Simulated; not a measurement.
SnCl2 (charge +1): single-point calculation

System: SnCl2, charge +1, multiplicity 2.
Method: MP2/def2-TZVPP, UHF, core potentials def2-TZVPP.

The geometry was optimised with PBE0/def2-SVP.

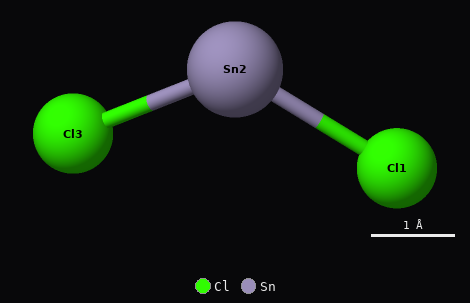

**Figure 1.** The structure as given in the input (ball-and-stick view, seen at a tilt; atoms are numbered from 1 in the order of the input). Sticks mark near contacts.

The input:
```yaml
basis:
  gaussian: {orbitals: def2-TZVPP}
crystal:
  periodic: [false, false, false]
  atoms:
    - {symbol: Cl, position_ang: [1.146828, 1.458738, 0.777451]}
    - {symbol: Sn, position_ang: [-0.607514, 0.389843, -0.287741]}
    - {symbol: Cl, position_ang: [-0.550214, -1.913482, -0.502910]}
total_charge: 1
magnetization: {spin_polarized: true, initial_magnetization: 1}
correlation: {method: mp2, frozen_orbitals: {Cl: 5, Sn: 4}}
```

Run as:
```bash
dft run run.yaml --threads 1 --pin off --max-ram 3480MiB --events-out events.jsonl --progress --plain --runs-dir runs
```

The program's output:
```
Functional definition: HF
  name "HF"
  exchange = exact_x
  correlation = 0
974 factors; integrals over basis functions are off by at most 9.5e-4 eV
mean field evaluation 1: about -30804.1312 eV, gradient 2.2e1 eV
mean field evaluation 2: about -30804.2672 eV, gradient 2.3e1 eV
mean field evaluation 4: about -30807.5319 eV, gradient 2.3e0 eV
mean field evaluation 8: about -30807.6396 eV, gradient 3.6e-1 eV
mean field evaluation 16: about -30807.6422 eV, gradient 2.7e-6 eV
mean field evaluation 32: about -30807.0500 eV, gradient 7.2e0 eV
mean field -30807.64218153 eV, -1132.1599680014 hartree, gradient 2.7e-6 eV, S^2 0.783899; 4 other end points of the search recorded, 0 dependent functions left out
14 core orbitals not correlated: weight in the atoms' cores, before any rotation towards them, 1.000 or more for the frozen orbitals, at most 0.000 for the correlated occupied ones
reference -30807.64218153 eV, -1132.1599680014 hartree; 14, 13 occupied and 106, 107 virtual orbitals, 974 factors
second order -17.49084011 eV of doubles, -0.00000000 eV of singles
Total energy: -30825.13302164 eV, -1132.8027445198 hartree
```

Key numbers:

```json
{"quantity": "outcome", "value": "converged"}
{"quantity": "total energy", "value": "−1132.802745 hartree"}
{"quantity": "SCF energy", "value": "−1132.159968 hartree"}
{"quantity": "MP2 energy", "value": "−1132.802745 hartree"}
{"quantity": "correlation energy", "value": "−0.642777 hartree"}
{"quantity": "basis functions", "value": "134"}
{"quantity": "⟨S²⟩", "value": "0.784"}
{"quantity": "SCF solution under orbital rotations", "value": "stable"}
{"quantity": "hardware", "value": "1 thread of Arm Neoverse V1, 24 GiB of memory available, shared host"}
{"quantity": "wall time", "value": "15 s"}
{"quantity": "peak memory", "value": "0.33 GiB"}
```
